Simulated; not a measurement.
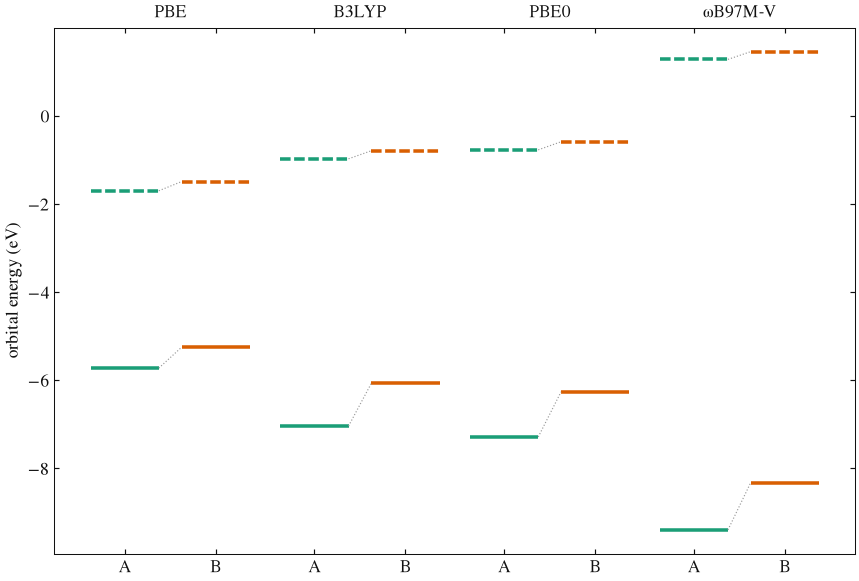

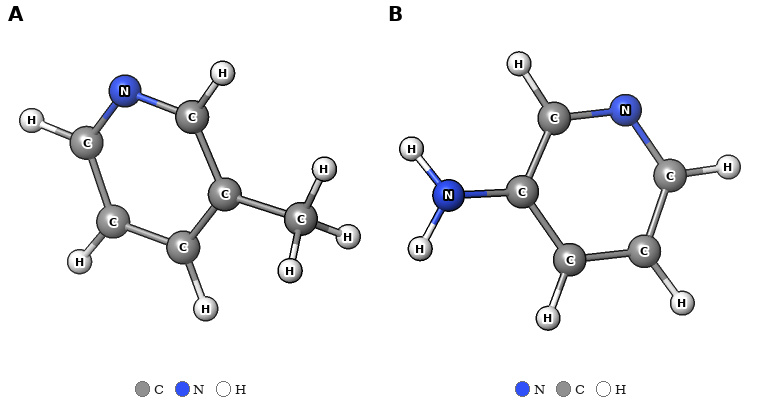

One change: A, C₆H₇N (SMILES Cc1cccnc1), becomes B, C₅H₆N₂ (SMILES Nc1cccnc1). CH₃ on C is replaced by NH₂. HOMO (solid) and LUMO (dashed) computed in def2-TZVPP at PBE0-D4/def2-TZVP geometries, both minima by their frequencies, gas phase. Empty levels above zero depend strongly on the basis.

What does the change do to HOMO and LUMO?

Answer. PBE: the HOMO rises by 0.47 eV, the LUMO rises by 0.21 eV, and the separation goes from 4.03 to 3.76 eV. B3LYP: the HOMO rises by 0.97 eV, the LUMO rises by 0.18 eV, and the separation goes from 6.07 to 5.28 eV. PBE0: the HOMO rises by 1.02 eV, the LUMO rises by 0.18 eV, and the separation goes from 6.52 to 5.68 eV. ωB97M-V: the HOMO rises by 1.07 eV, the LUMO rises by 0.18 eV, and the separation goes from 10.68 to 9.78 eV.

Do the functionals agree on the effect?

Answer. They agree on the direction for both levels; the HOMO shift lies between 0.47 and 1.07 eV and the LUMO shift between 0.18 and 0.21 eV, while the separations themselves differ by up to 6.7 eV between functionals.
